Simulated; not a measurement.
# Ionisation energy of five layers of 2H-ZrCl₂

Five layers of 2H-ZrCl₂ between vacuum on both sides (PBE-D3(BJ), 18 × 18 k-points in the plane). The curve is the electrostatic potential energy of an electron, averaged over planes parallel to the surface; zero is the valence edge.

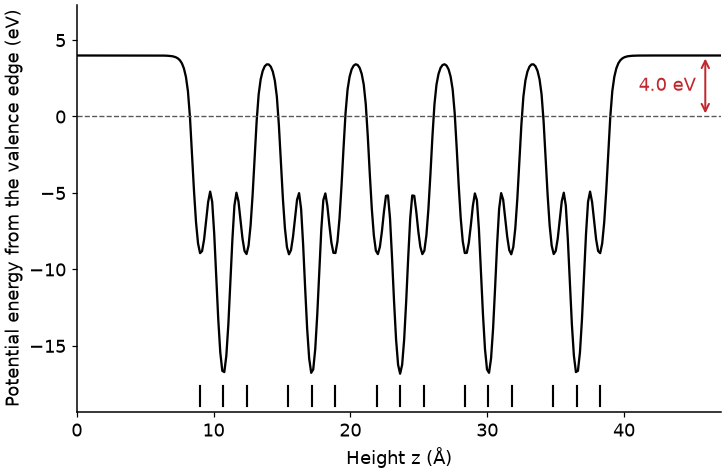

Away from the layers the potential is flat, and its height above the valence edge is the ionisation energy: 4.0 eV on both faces. The ticks at the foot mark the 15 atomic layers, 29.3 Å from the first to the last. Near the atoms the curve depends on how their cores are smoothed; only its flat parts count here. PBE puts the valence edge too high as a rule, so measured ionisation energies tend to be larger. The sheet is a model: the run doesn't tell whether it can be made.

Values given without a source come from calculations.

Run time: 95 s on 4 threads of Arm Neoverse V1, shared host (SCF, bands and DOS, PBE-D3(BJ), ZrCl2, 15 atoms, k-mesh 18×18×1, cutoff 420 eV).
